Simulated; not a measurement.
**Run report: GaSb, single-point calculation**

GaSb (slab, 4 atoms in the cell), computed with DFT PBE+D3(BJ), scalar-relativistic, plane waves, PAW, PAW set soft_1, no spin polarisation.

Figures and captions count atoms from 1; the log counts them from 0 in places.

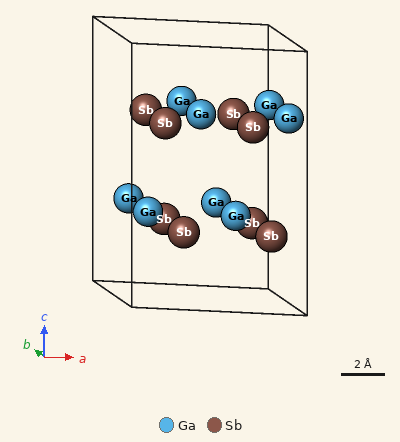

*The structure (spheres-only view of the 2 × 2 repeat of the cell, with the vacuum cut short, seen slightly off an axis).*

**Input file**
```yaml
crystal:
  lattice:
    - [4.3491655393, 0.0, 0.0]
    - [-2.1745827696, 3.7664878423, 0.0]
    - [0.0, 0.0, 18.9102905197]
  atoms:
    - { symbol: Ga, position: [0.3333333333, 0.6666666667, 0.2752546427] }
    - { symbol: Sb, position: [0.6666666667, 0.3333333333, 0.2379656725] }
    - { symbol: Ga, position: [0.8888888889, 0.4444444444, 0.5346449072] }
    - { symbol: Sb, position: [0.5555555556, 0.7777777778, 0.497355937] }
basis:
  ecutwfc: 420
kpoints:
  mp_grid: { grid: [6, 6, 1] }
hamiltonian:
  xc: pbe
  pseudopotentials: { kind: paw, paw: { folder: soft_1 } }
  dispersion: d3bj
scf:
  occupations: { method: gaussian, width: 0.05 }
output:
  forces: true
  eigenvalues: true
efield:
  axis: 3
  dipole_correction: true
  ramp_width: 0.04
```

Hardware: 1 thread of Intel Xeon (Granite Rapids), 32 GiB of memory available, shared host.

Launch command:
```bash
dft run input.yaml --threads 1 --pin off --max-ram 3072MiB --backend cpu --events-out ev --progress --plain --runs-dir out
```

**Output**
```
Engine: dft, x86_64-unknown-linux-gnu
Pseudopotentials: kind: paw
Pseudopotential: Ga, paw, valence charge 13, recommended cutoff 420 eV (normal), [file]
Pseudopotential: Sb, paw, valence charge 15, recommended cutoff 420 eV (normal), [file]
Functional definition: PBE
  parameter kappa = 0.804
  parameter beta = 0.06672455060314922
  exchange = pbe_x(kappa = kappa, mu = beta*pi^2/3)
  correlation = pbe_c(beta = beta)
Crystal: 4 atoms, lattice volume = 309.771 Å³
Basis set: ecut = 420 eV, 6069 PW (Γ), exchange–correlation on 60×60×256 points (8 copies of the dense FFT grid, shifted against one another)
Bands: 34, of which v1, the nominal top of the filled ones, is band 28 counted from 1 (27 counted from 0)
Symmetry: 2 space group operations
Space group: Cm (ITA 8), of the structure as read, at distance tolerance 6.8e-5 Å
k-points: 13 of 36 (time reversal used)
Non-local potential: Ga, projectors of the file, l = 0: 2, l = 1: 2, l = 2: 3, l = 3: 1
Non-local potential: Sb, projectors of the file, l = 0: 2, l = 1: 2, l = 2: 2, l = 3: 1
PAW form: soft (Blöchl's): semilocal exchange-correlation on the pseudo side does not see the compensation charge
PAW one-centre angular grid: Ga, 590 points (default); XC on 64 Gauss nodes
PAW one-centre angular grid: Sb, 590 points (default); XC on 64 Gauss nodes
Initial density: superposition of atomic densities (neutral atoms: chi_scale 0, normalization atom)
Initial wavefunctions: pseudopotential atomic-orbital guess
Functional: x = pbe(κ = 0.804, μ = 0.2195149727645171), c = pbe(β = 0.06672455060314922)
iter 1 solved again at ethr=2.08e-3 eV; its pass at ethr=3.10e-3 eV (dr2=1.17e0 eV) is discarded
SCF iter   1: F=—  HF=-20535.279295 eV  |F-HF|=—  |Δ(HF+E_count)|=         —  Δρ=1.69e-2  dr2=1.17e0  ethr=2.08e-3  p=-0.000 e·Å  D=-8.10e-7 V/Å  ΔV_dip=0.00 eV  dr2_dipole=1.12e-1  V_vac-E_F(+/−)=5.48/5.48 eV  ⟨swp⟩=1.0  Hψ=2463  notcnv=0
efield: sawtooth ramp at fractional position 0.8663 (placed from the atoms, in the widest stretch of the axis that holds none; the zero of the levels goes with the place), width 0.0400; the density the first Hamiltonian is built on has a dipole p = -0.000 e·Å; the dipole correction subtracts the counter field D = -8.10e-7 V/Å, which shifts the + side's vacuum level by +0.00 eV against the − side's; the planar-averaged density in the ramp window peaks in size at 6.4e-7 e/Å³
preconditioner: auto → Resta (q_TF=auto, 2.052 Å⁻¹)  ε∞=1.9  [insulator: Δε(μ)=0.834 eV  Ē_g=13.033 eV  σ=0.050 eV  W_gap=1.00  n_scr=54 (ndim 8)  ℏωp=12.7 eV  f_vac=0.508  D(μ)=0.00/eV (n_scr^D=0)  ε∞_Penn≈1.9  vacuum switching on, ρ_ref=1.2e-2 e/Å³]
SCF iter   2: F=—  HF=-20535.122044 eV  |F-HF|=—  |Δ(HF+E_count)|=   1.57e-1  Δρ=9.13e-3  dr2=5.85e-1  ethr=2.08e-3  p=0.182 e·Å  D=1.06e-1 V/Å  ΔV_dip=-2.01 eV  dr2_dipole=2.45e-1  V_vac-E_F(+/−)=3.81/5.82 eV  ⟨swp⟩=4.0  Hψ=1177  notcnv=0  defer=18
preconditioner: auto → LDOS  [insulator: Δε(μ)=0.198 eV  Ē_g=13.254 eV  σ=0.050 eV  W_gap=0.70  n_scr=54 (ndim 8)  ℏωp=12.7 eV  f_vac=0.519  D(μ)=1.98/eV (n_scr^D=6)  ε∞_Penn≈1.9  β→1.0]
SCF iter   3: F=—  HF=-20535.049403 eV  |F-HF|=—  |Δ(HF+E_count)|=   7.26e-2  Δρ=3.42e-3  dr2=5.77e-2  ethr=1.04e-3  p=0.105 e·Å  D=6.12e-2 V/Å  ΔV_dip=-1.16 eV  dr2_dipole=1.25e-3  V_vac-E_F(+/−)=4.02/5.18 eV  ⟨swp⟩=3.0  Hψ=729  notcnv=0  defer=18
SCF iter   4: F=—  HF=-20535.060685 eV  |F-HF|=—  |Δ(HF+E_count)|=   1.13e-2  Δρ=2.25e-3  dr2=8.39e-2  ethr=1.03e-4  p=0.097 e·Å  D=5.67e-2 V/Å  ΔV_dip=-1.07 eV  dr2_dipole=3.55e-4  V_vac-E_F(+/−)=3.79/4.87 eV  ⟨swp⟩=3.4  Hψ=919  notcnv=0  defer=18
SCF iter   5: F=—  HF=-20535.046501 eV  |F-HF|=—  |Δ(HF+E_count)|=   1.42e-2  Δρ=8.53e-4  dr2=5.42e-3  ethr=1.03e-4  p=0.099 e·Å  D=5.76e-2 V/Å  ΔV_dip=-1.09 eV  dr2_dipole=2.04e-4  V_vac-E_F(+/−)=3.92/5.01 eV  ⟨swp⟩=4.2  Hψ=937  notcnv=0  defer=18
SCF iter   6: F=—  HF=-20535.045125 eV  |F-HF|=—  |Δ(HF+E_count)|=   1.38e-3  Δρ=1.67e-4  dr2=2.38e-4  ethr=9.68e-6  p=0.103 e·Å  D=6.00e-2 V/Å  ΔV_dip=-1.14 eV  dr2_dipole=4.88e-5  V_vac-E_F(+/−)=3.85/4.99 eV  ⟨swp⟩=2.3  Hψ=624  notcnv=0  defer=18
SCF iter   7: F=—  HF=-20535.045092 eV  |F-HF|=—  |Δ(HF+E_count)|=   3.33e-5  Δρ=6.44e-5  dr2=1.68e-5  ethr=4.26e-7  p=0.105 e·Å  D=6.12e-2 V/Å  ΔV_dip=-1.16 eV  dr2_dipole=8.18e-7  V_vac-E_F(+/−)=3.83/4.99 eV  ⟨swp⟩=2.0  Hψ=651  notcnv=0  defer=18
SCF iter   8: F=—  HF=-20535.045168 eV  |F-HF|=—  |Δ(HF+E_count)|=   7.60e-5  Δρ=1.38e-5  dr2=1.15e-6  ethr=3.01e-8  p=0.105 e·Å  D=6.13e-2 V/Å  ΔV_dip=-1.16 eV  dr2_dipole=2.67e-7  V_vac-E_F(+/−)=3.83/4.99 eV  ⟨swp⟩=2.0  Hψ=706  notcnv=0  defer=18
SCF iter   9: F=—  HF=-20535.045168 eV  |F-HF|=—  |Δ(HF+E_count)|=   2.49e-7  Δρ=5.20e-6  dr2=3.93e-7  ethr=2.05e-9  p=0.105 e·Å  D=6.13e-2 V/Å  ΔV_dip=-1.16 eV  dr2_dipole=2.21e-7  V_vac-E_F(+/−)=3.83/4.99 eV  ⟨swp⟩=2.0  Hψ=657  notcnv=0  defer=18
SCF iter  10: F=-20535.045168 eV  HF=-20535.045168 eV  |F-HF|=4.51e-8  |Δ(HF+E_count)|=   1.32e-8  Δρ=1.73e-6  dr2=3.91e-8  ethr=1.79e-10  p=0.105 e·Å  D=6.13e-2 V/Å  ΔV_dip=-1.16 eV  dr2_dipole=1.43e-8  V_vac-E_F(+/−)=3.83/4.99 eV  ⟨swp⟩=12.7  Hψ=2063  notcnv=0
SCF 1 converged in 10 iterations: F = -20535.045168 eV  dr2 = 3.91e-8
  greatest PAW one-centre occupation: 0.995 electrons in one spin orbital (limit 2), on the Sb atom at site 3 (counted from 0), in its partial waves of l = 2
```

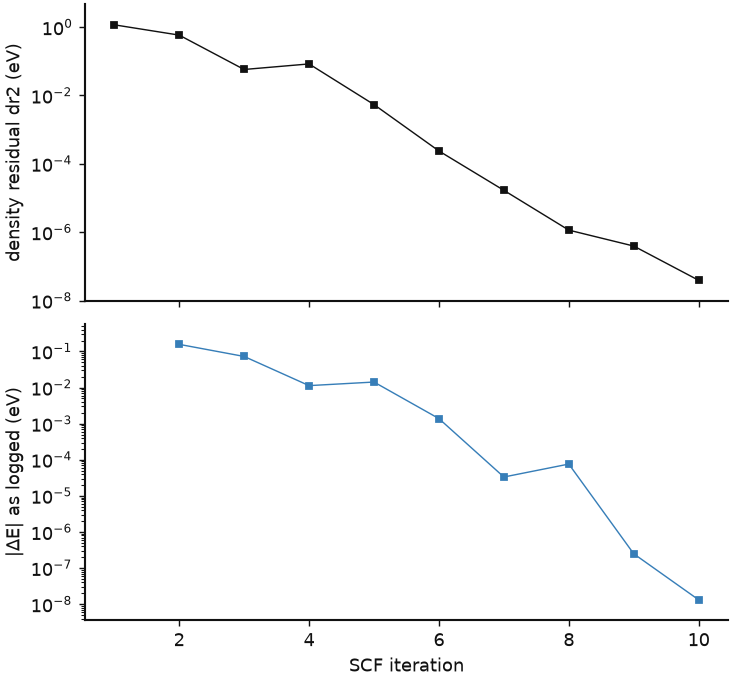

*Convergence of the self-consistent field: density residual dr2 and size of the energy change against the SCF iteration.*

The residual falls almost steadily, with no more than small rises.

```
SCF converged after 10 iterations
Free energy (F): -20535.045168 eV
Harris-Foulkes:  -20535.045168 eV  (|F-HF|=4.51e-8)
Internal energy: -20535.045168 eV  (E = F + TS)
E sigma→0 (E₀):  -20535.045168 eV
Entropy (-TS):   -0.000000 eV (-0.000 meV/atom)
Fermi energy:    0.065377 eV
Dipole field:    D = 0.061469 V/Å  (p = 0.105228 e·Å, saw-weighted, corrected)
Work function:   Φ+ = 3.8262 eV   Φ− = 4.9886 eV
Levels:          The Fermi level and band energies are counted from a zero that moves with the ramp; work functions are not
--- Per-component energies (eV) ---
  E_band       = -936.913229
  E_kinetic    = 546.176075
  E_local      = -23930.866435  (includes V_loc(G=0)·N_el)
  E_nonlocal   = 590.338942
  E_hartree    = 11833.265962
  E_xc         = -321.083699
  E_vxc        = -288.788249  (∫ρ·V_xc dr)
  E_paw        = -13066.120656  (= ΣΔE_a)
  E_vpaw       = -1520.401759  (= ΣTr[D̂ρ^β])
  E_aug_tail   = -0.000102  (compensation charges beyond the density's cutoff)
  E_efield     = 0.003234  (sawtooth field / dipole correction)
  E_vefield    = 0.093157  (∫n·V_field dr)
  E_ewald      = 3813.961130
  E_disp       = -0.719620  (pairwise vdW)
  E_smearing   = -0.000000  (= −TS)
  E_closure    = 0.000000  (closes the sum)
  Σ components = -20535.045168   (vs F -20535.045168, Δ=0.00e0)
--- Forces (eV/Å), atoms counted from 1 ---
  atom   1  Ga     0.01058418     0.00611078     0.12807257
  atom   2  Sb    -0.00419778    -0.00242359     0.02459531
  atom   3  Ga    -0.00106551    -0.00061517    -0.02162016
  atom   4  Sb    -0.00531826    -0.00307050    -0.13103472
  max |Σ_I F_I| component: 1.30e-5 eV/Å
--- Band table (eV; the first three rows and the last of 13) ---
  k-point 0: bands = ["-28.7829", "-28.7828", "-28.7501", "-28.7450", "-28.7449", "-28.1228", "-28.1227", "-28.0844", "-28.0809", "-28.0808", "-15.2982", "-15.2422", "-15.2421", "-15.1783", "-15.1780", "-14.6459", "-14.5904", "-14.5904", "-14.5276", "-14.5275", "-10.6743", "-10.0184", "-3.3930", "-2.5196", "-0.7419", "-0.7395", "-0.0891", "-0.0871", "0.2133", "0.8562", "2.0986", "3.4684", "3.4808", "3.5035"]
  k-point 1: bands = ["-28.7831", "-28.7818", "-28.7494", "-28.7453", "-28.7449", "-28.1230", "-28.1218", "-28.0837", "-28.0812", "-28.0809", "-15.2936", "-15.2462", "-15.2423", "-15.1807", "-15.1735", "-14.6413", "-14.5943", "-14.5906", "-14.5299", "-14.5230", "-10.4290", "-9.7730", "-3.7490", "-3.0744", "-2.1099", "-1.3686", "-1.1837", "-0.5321", "1.4726", "2.0894", "2.2551", "3.3912", "3.6762", "4.2724"]
  k-point 2: bands = ["-28.7837", "-28.7798", "-28.7480", "-28.7459", "-28.7448", "-28.1235", "-28.1197", "-28.0825", "-28.0817", "-28.0808", "-15.2839", "-15.2545", "-15.2429", "-15.1857", "-15.1642", "-14.6318", "-14.6026", "-14.5911", "-14.5349", "-14.5137", "-9.7664", "-9.1098", "-5.4563", "-4.8082", "-1.9401", "-1.8214", "-1.1708", "-1.0721", "1.0074", "1.6753", "1.9745", "2.7811", "4.2481", "5.1199"]
  k-point 12: bands = ["-28.7839", "-28.7788", "-28.7474", "-28.7461", "-28.7449", "-28.1239", "-28.1186", "-28.0823", "-28.0816", "-28.0807", "-15.2787", "-15.2590", "-15.2434", "-15.1880", "-15.1596", "-14.6262", "-14.6075", "-14.5914", "-14.5376", "-14.5089", "-9.2275", "-8.5704", "-6.4677", "-5.8139", "-2.0752", "-1.4437", "-1.4226", "-0.6070", "0.4312", "1.2713", "1.6036", "2.2512", "4.8045", "5.8441"]
```

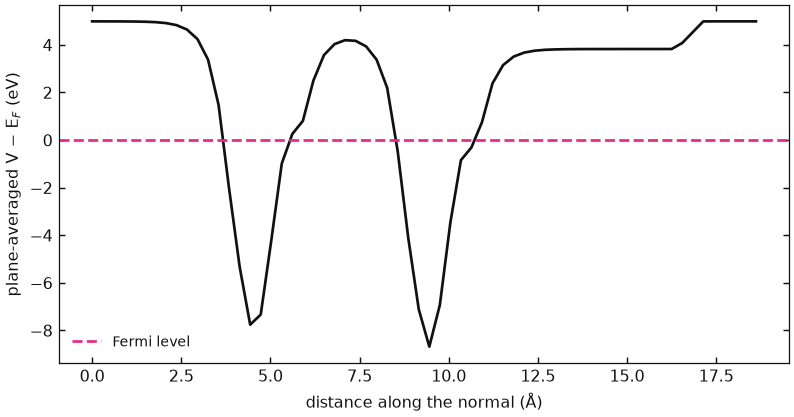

*Plane average of the electrostatic potential energy of an electron across the cell, from the Fermi level.*

The vacuum level lies 3.83 eV above the Fermi level on the upper side and 4.99 eV on the lower.

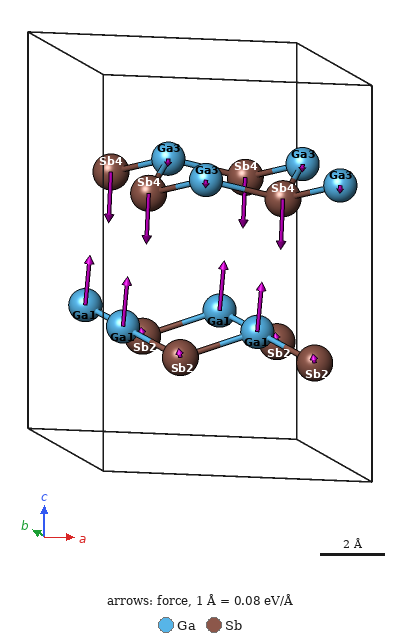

*Forces on the atoms as pink arrows (ball-and-stick view of the 2 × 2 repeat of the cell, with the vacuum cut short, seen slightly off an axis; atoms are numbered from 1 in the order of the input).*

The largest act on Sb4 (0.13 eV/Å); Ga1 (0.13 eV/Å). The geometry is not a stationary point of this energy.

**Summary**

```tsv
quantity	value
outcome	converged
electrons treated	56
free energy	−20535.0452 eV
work function, top face	3.83 eV
work function, bottom face	4.99 eV
Fermi energy	0.065 eV
gap on the k-point mesh	0.30 eV
work function (upper face)	3.83 eV
largest force (length of the vector)	0.131 eV/Å
wall time	8.1 s
peak memory	0.54 GiB
```
